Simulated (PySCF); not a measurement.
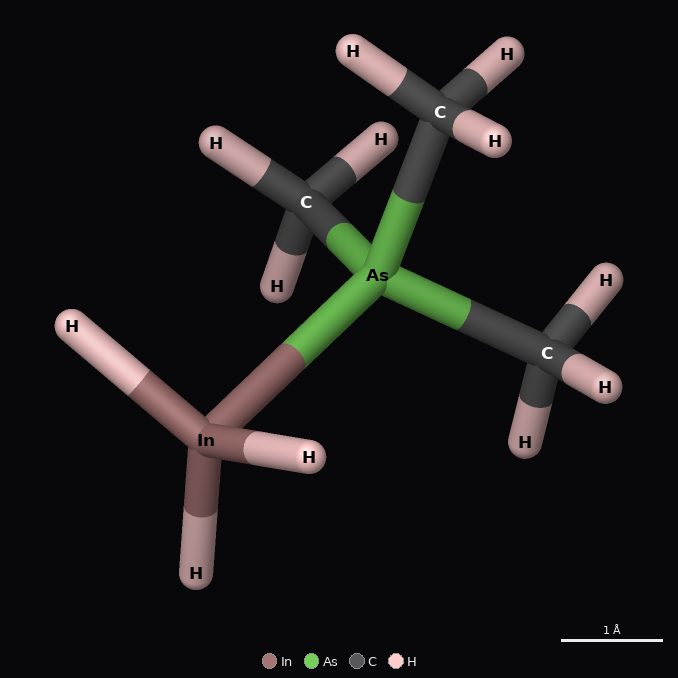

The picture comes from a calculation with PySCF.

Rendered structure (stick style).

Question: Which formula does it have?

Answer: C₃H₁₂AsIn, 17 atoms: 3 carbon, 12 hydrogen, 1 arsenic and 1 indium.

Question: How many bonds of each kind are drawn?

Answer: 9 C–H, 3 In–H, 3 C–As, 1 As–In. Sticks follow a distance rule.

The PBE0-D3(BJ)/def2-SVP geometry optimisation behind this (17 atoms in its input) took 1.7 min (wall time) on one thread of Arm Neoverse V1, with a peak memory of 0.66 GiB. The host was shared with other jobs.
